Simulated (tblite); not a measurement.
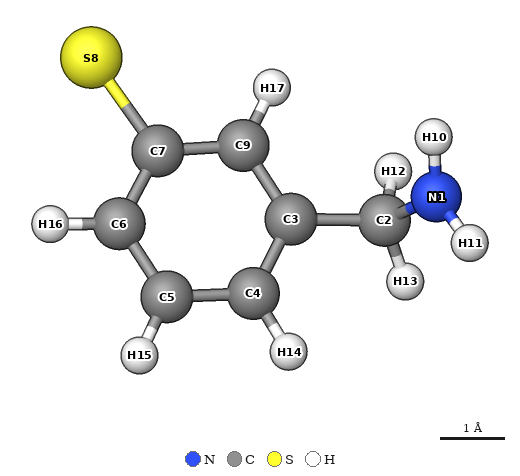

This is the input geometry for a relaxation of C$_{7}$H$_{8}$NS (multiplicity 2). A ball-and-stick model, seen at a tilt.

All numbers below come from GFN2-xTB geometry optimisation, gas phase (tblite 0.8.0).

```xyz
17

N    -2.6547   -0.2271    0.5603
C    -1.6686   -0.5737   -0.3769
C    -0.2738   -0.1836   -0.0025
C     0.1932    1.0579   -0.4151
C     1.4782    1.4877   -0.0957
C     2.2851    0.6255    0.6340
C     1.8030   -0.6032    1.0302
S     2.9151   -1.6700    1.9950
C     0.5351   -1.0499    0.7376
H    -2.6572   -0.6308    1.4938
H    -3.2783    0.5534    0.3468
H    -1.6357   -1.7073   -0.4499
H    -1.9447   -0.2054   -1.3736
H    -0.4082    1.7529   -0.9902
H     1.8126    2.4607   -0.4292
H     3.3116    0.9376    0.9097
H     0.1802   -2.0126    1.0652
```

### Where does the relaxation end?

After 62 geometry steps the energy has fallen by 47.0 kJ/mol. H11 moves most after the best rigid fit: 0.69 Å. Largest moves by element: H 0.69 Å, C 0.12 Å, S 0.12 Å, N 0.05 Å. Among the contacts that change: C7–S8 1.818 → 1.721 Å, N1–C2 1.404 → 1.455 Å, C2–H12 1.136 → 1.093 Å, C6–H16 1.108 → 1.079 Å. Bond angles that change, for instance: H10–N1–H11 119.6° → 108.1°, C2–N1–H10 121.1° → 110.6°, C2–N1–H11 118.5° → 110.5°.

Step by step:

| step | E − E(0), kJ/mol |
| --- | --- |
| 0 | 0.00 |
| 1 | -17.33 |
| 2 | -21.24 |
| 3 | -23.51 |
| 4 | -25.75 |
| 5 | -29.08 |
| 6 | -31.69 |
| 7 | -34.58 |
| 8 | -36.97 |
| 9 | -38.27 |
| 10 | -39.14 |
| 13 | -40.85 |
| 15 | -41.75 |
| 18 | -43.29 |
| 21 | -44.36 |
| 24 | -44.95 |
| 26 | -45.28 |
| 29 | -45.85 |
| 32 | -46.24 |
| 35 | -46.55 |
| 37 | -46.68 |
| 40 | -46.83 |
| 43 | -46.90 |
| 46 | -46.95 |
| 48 | -46.97 |
| 51 | -46.98 |
| 54 | -46.99 |
| 57 | -47.00 |
| 59 | -47.00 |
| 62 | -47.01 |

Final geometry:

```xyz
17

N    -2.6935   -0.2262    0.5229
C    -1.6976   -0.6779   -0.4365
C    -0.2967   -0.2328   -0.0810
C     0.1524    1.0334   -0.4538
C     1.4116    1.4746   -0.0743
C     2.2336    0.6700    0.6857
C     1.7946   -0.6016    1.0731
S     2.8053   -1.6218    2.0214
C     0.5236   -1.0402    0.6843
H    -2.5033   -0.6099    1.4423
H    -2.6826    0.7855    0.5961
H    -1.7488   -1.7685   -0.4782
H    -1.9795   -0.2785   -1.4146
H    -0.4859    1.6706   -1.0495
H     1.7512    2.4550   -0.3750
H     3.2134    1.0043    0.9902
H     0.1951   -2.0237    0.9866
```

After the run, drawn alike:

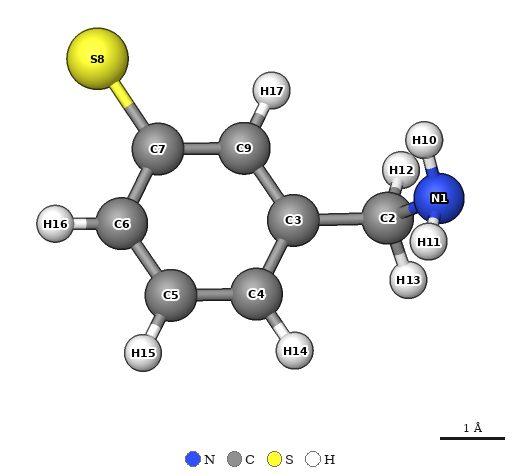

The GFN2-xTB geometry optimisation behind this (17 atoms in its input) needed 0.44 s of wall time on one thread of Arm Neoverse V2, with a peak memory of 0.18 GiB. The host was shared, so the time is rough.
